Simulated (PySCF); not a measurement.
## Electronic structure of BGeH5O (SMILES B[O][GeH3]) in real space

```xyz
8

B    -3.3741    0.8012    0.7048
Ge   -0.5821    0.4632    0.3818
O    -2.1803    1.3020    0.3513
H    -3.4795   -0.3463    1.1050
H    -4.3421    1.5269    0.6135
H    -0.8010   -0.9685    0.8973
H    -0.0663    0.4912   -1.0627
H     0.3079    1.2911    1.3177
```

Geometry: PBE0-D4/def2-SVP.

These are results of Gaussian-basis quantum chemistry of an isolated molecule with PySCF, energy and nuclear gradient, functional PBE0 in PySCF 2.14.0, not measurements.

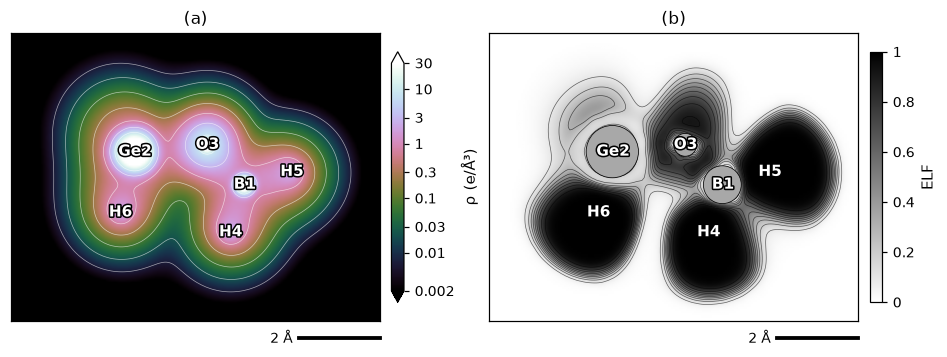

Figure 1. (a) total electron density; (b) ELF on the plane of atoms O3, B1 and H4. Grey discs cover the atomic cores in the ELF map.

### What does the map show?

Atoms in the plane: B, Ge, O and H.
B–O (1.34 Å): ρ at the midpoint is about 2.2 e/Å³; the ELF peaks at about 0.90 between the atoms (a short, strongly polar bond).
Ge–O (1.81 Å): ρ is about 0.93 e/Å³ halfway; the ELF peaks at about 0.85 in the valence shell of O, 0.6 Å from its nucleus, and is about 0.35 at the midpoint.
B–H (1.21 Å): the density is about 1.2 e/Å³ at the midpoint; the ELF climbs to about 1 towards the hydrogen, as it does in any bond to H: an ordinary covalent bond to hydrogen.
Ge–H (1.54 Å): ρ at the midpoint is about 1.1 e/Å³; the ELF climbs to about 1 towards the hydrogen.
The ELF also peaks beside O3, away from the bonds: lone-pair regions.

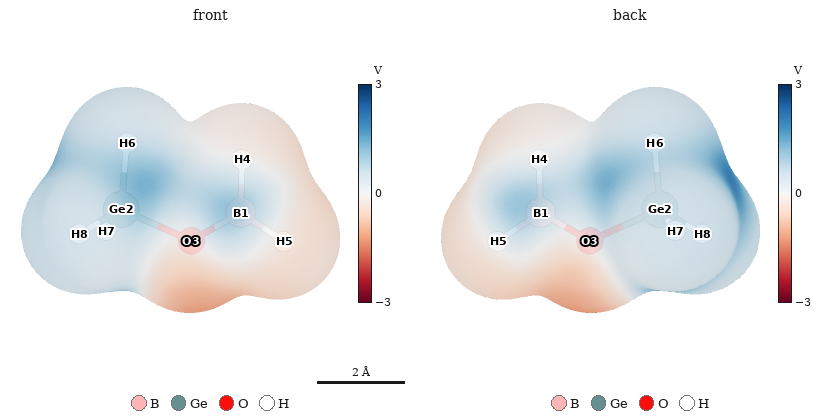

Figure 2. The electrostatic potential painted on the density surface at 0.002 e/bohr³, seen from the front and from behind; the colour scale runs from red (negative) to blue (positive).

### Which sites attract a positive test charge, and which a negative one?

A positive charge is drawn to the negative regions and a negative charge to the positive ones. The most negative region (about −1.2 V) lies over O3, the most positive (about +1.9 V) over Ge2. O3 is a likely acceptor of a hydrogen bond.

### What dipole moment does the calculation give?

Its dipole moment is 2.01 D.

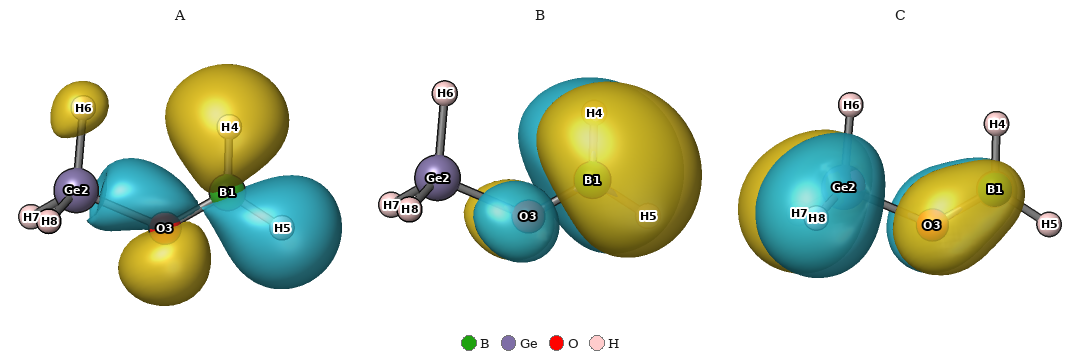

Figure 3. Three frontier orbitals at ±0.08 Å⁻³ᐟ² (yellow and cyan are the two phases), in no order.

### Which picture is the HOMO−1, the HOMO and the LUMO?

C is the HOMO−1 (−9.49 eV). Its weight (Hirshfeld) is mainly on O3 (about 30 %), Ge2 (about 25 %), H7 (about 20 %), H8 (about 20 %) and B1 (about 5 %). A is the HOMO (−8.11 eV). By Hirshfeld shares it lies mainly on O3 (about 30 %), B1 (about 25 %), H4 (about 20 %) and H5 (about 20 %). B is the LUMO (−0.39 eV). It lies mainly on B1 (about 60 %), O3 (about 15 %), H4 (about 10 %) and H5 (about 10 %).

### What is the HOMO–LUMO gap?

7.72 eV between the orbital energies.

The PySCF run behind this (8 atoms in its input) took 15 s on 2 threads of Arm Neoverse V2. The host was shared with other jobs, which can slow a run.
